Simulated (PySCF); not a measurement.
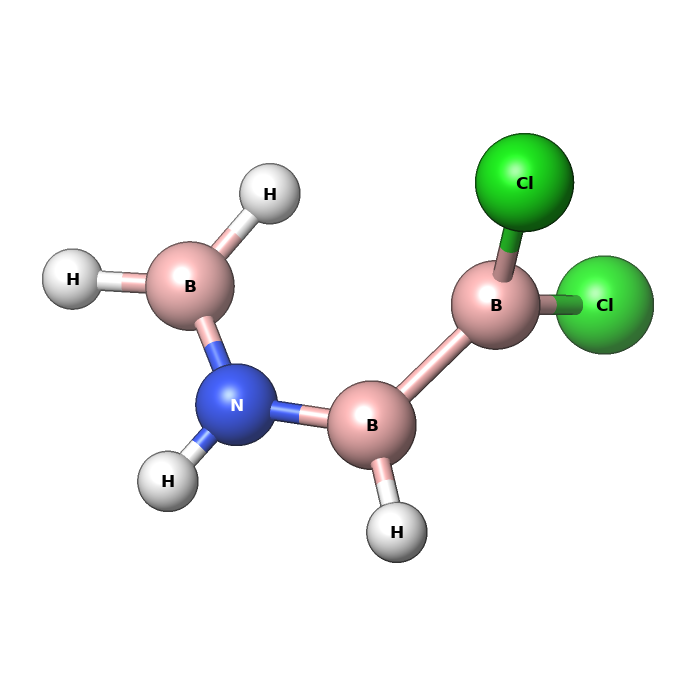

The picture shows a molecular structure as a ball-and-stick model. Every bond is drawn as one stick, whatever its order.

Computed geometry: PBE0-D3(BJ)/def2-SVP optimisation. No frequency run is at hand to confirm it as a minimum.

> Give the formula.

B₃Cl₂H₄N, 10 atoms: 3 boron, 2 chlorine, 4 hydrogen and 1 nitrogen.

> Name some functional groups or characteristic bonds that it holds.

Among them: B–H bond.

Cost: the PBE0-D3(BJ)/def2-SVP geometry optimisation behind this (10 atoms in its input) took 46 s on one thread of Arm Neoverse N1, with a peak memory of 0.46 GiB. The host was shared, so the time is rough.
